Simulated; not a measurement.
# Formation energy of Mo_C in C

Mo on a C site (Mo_C) in C (Fd3̄m), in a supercell of 128 atoms, by PBEsol. Formation energies are given with chemical potentials of the pure elements. The solid line is the lowest formation energy, dotted lines continue each charge state, and the slope is the charge.

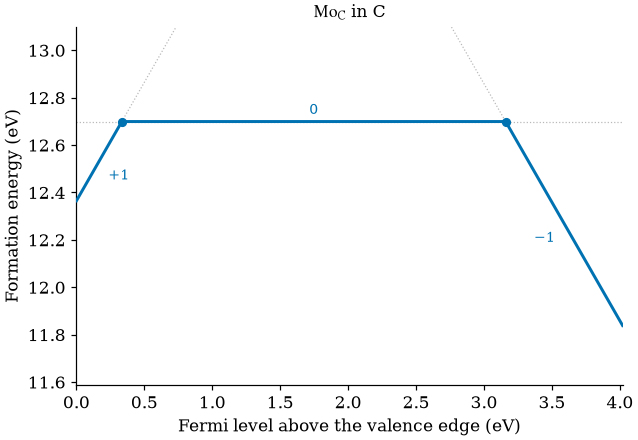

**Which charge state is the lowest with the Fermi level 0.8 eV above the valence edge, and what does the defect cost there?** 0, at 12.70 eV.

**Where is the level ε(0/−1)?** 3.16 eV above the valence edge, which is 0.86 eV below the conduction edge.

**Does it act as a donor or an acceptor when the Fermi level is in the middle of the gap?** Neither: it is neutral there.

Charge states from +1 to −1 were run. The corrections for finite cell size reach 0.73 eV. PBEsol gives a gap of 4.02 eV, probably less than the measured one, and it can misplace deep levels by an eV or more. The chemical potential of Mo is that of the pure element; where a compound with the host's elements holds it more firmly, the true limit is lower, which raises all these energies alike and leaves the levels alone.

Values given without a source come from calculations.

Wall times in the study that this comes from, which may hold more runs than are used here, all on 4 threads of Arm Neoverse V2, shared host:

| run | level | formula | atoms | charge | k-mesh | cutoff | runs | wall time |
| --- | --- | --- | --- | --- | --- | --- | --- | --- |
| relaxation of atoms | PBEsol, spin-polarised | MoC127 | 128 | -1 | 1×1×1 | 420 eV | 1 | 5.4 min |
| relaxation of atoms | PBEsol | MoC127 | 128 | 0 | 1×1×1 | 420 eV | 1 | 1.8 min |
| relaxation of atoms | PBEsol, spin-polarised | MoC127 | 128 | 0 | 1×1×1 | 420 eV | 1 | 3 min |
| relaxation of atoms | PBEsol, spin-polarised | MoC127 | 128 | +1 | 1×1×1 | 420 eV | 1 | 20 min |
| relaxation of atoms and bands | PBEsol | C | 2 | 0 | 4×4×4 | 420 eV | 1 | 0.56 s |
| SCF and fields at the nuclei, from a saved state | PBEsol, spin-polarised | MoC127 | 128 | -1 | 2×2×2 | 420 eV | 1 | 2.9 min |
| SCF, from a saved state | PBEsol | MoC127 | 128 | 0 | 2×2×2 | 420 eV | 3 | 78 s to 2 min each |
| SCF and fields at the nuclei, from a saved state | PBEsol, spin-polarised | MoC127 | 128 | 0 | 2×2×2 | 420 eV | 1 | 3.8 min |
| SCF and fields at the nuclei, from a saved state | PBEsol, spin-polarised | MoC127 | 128 | +1 | 2×2×2 | 420 eV | 1 | 3.4 min |
| SCF and bands | PBEsol | C | 2 | 0 | 8×8×8 | 420 eV | 1 | 0.51 s |
| place-levels (post-processing) | PBEsol | MoC127 | 128 | 0 | – | – | 1 | 0.57 s |

Each time is that of one step. Some steps read the files of earlier runs, which need not all be listed here.
